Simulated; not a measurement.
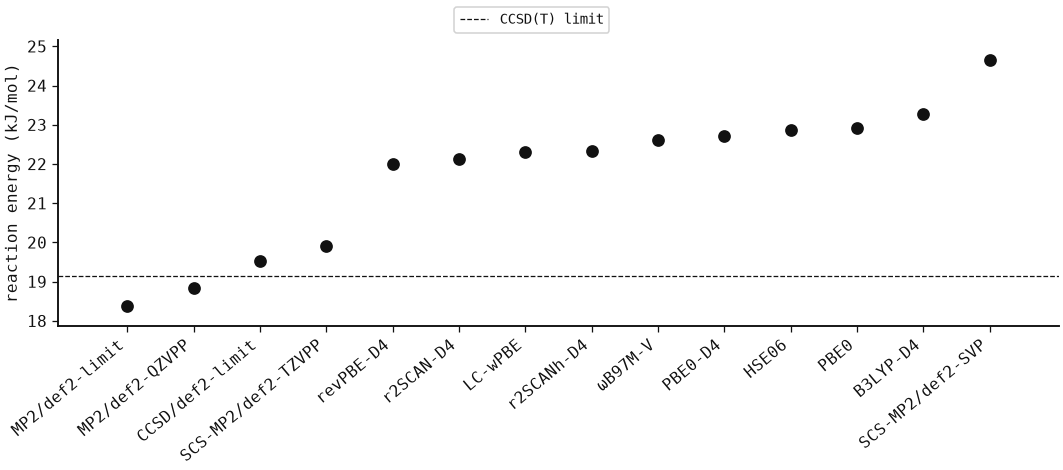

Electronic reaction energy of GaHOBr₂ ([OH][Ga]([Br])[Br]) + C₂H₅BCl₂ (CCB(Cl)Cl) → GaHOBrCl ([OH][Ga]([Cl])[Br]) + C₂H₅BBrCl (CCB(Cl)Br) (SMILES in brackets) at several levels (functionals in def2-TZVPP unless a basis is named), isolated molecules at PBE0-D4 triple-zeta geometries, minima by their frequencies, no zero-point or thermal terms. The line is frozen-core CCSD(T) at the basis limit (MP2 extrapolated from triple and quadruple zeta, plus CCSD(T) less MP2 in a smaller set). No dispersion term is added to LC-wPBE, HSE06 and PBE0. The distance of MP2/def2-QZVPP, SCS-MP2/def2-TZVPP and SCS-MP2/def2-SVP to the limit includes basis error.

> What do zero-point energy and temperature add?

Zero-point change −0.4 kJ/mol; at 298.15 K and 1 bar the CCSD(T) limit plus thermal terms gives an enthalpy of reaction of 18.7 and a free energy of 18.8 kJ/mol (harmonic PBE0-D4 modes, ideal gas).

> Give the values.

| level | kJ/mol | less CCSD(T) limit |
| --- | --- | --- |
| MP2/def2-limit | 18.4 | −0.8 |
| MP2/def2-QZVPP | 18.8 | −0.3 |
| CCSD/def2-limit | 19.5 | 0.4 |
| SCS-MP2/def2-TZVPP | 19.9 | 0.8 |
| revPBE-D4 | 22.0 | 2.9 |
| r2SCAN-D4 | 22.1 | 3.0 |
| LC-wPBE | 22.3 | 3.2 |
| r2SCANh-D4 | 22.3 | 3.2 |
| ωB97M-V | 22.6 | 3.5 |
| PBE0-D4 | 22.7 | 3.6 |
| HSE06 | 22.9 | 3.7 |
| PBE0 | 22.9 | 3.8 |
| B3LYP-D4 | 23.3 | 4.1 |
| SCS-MP2/def2-SVP | 24.7 | 5.5 |
| CCSD(T) limit | 19.1 | 0.0 |

Note: no scalar relativity up to krypton; outer-core shells are correlated without core-valence functions, which makes the correlated values less sure; one conformer of each flexible molecule.
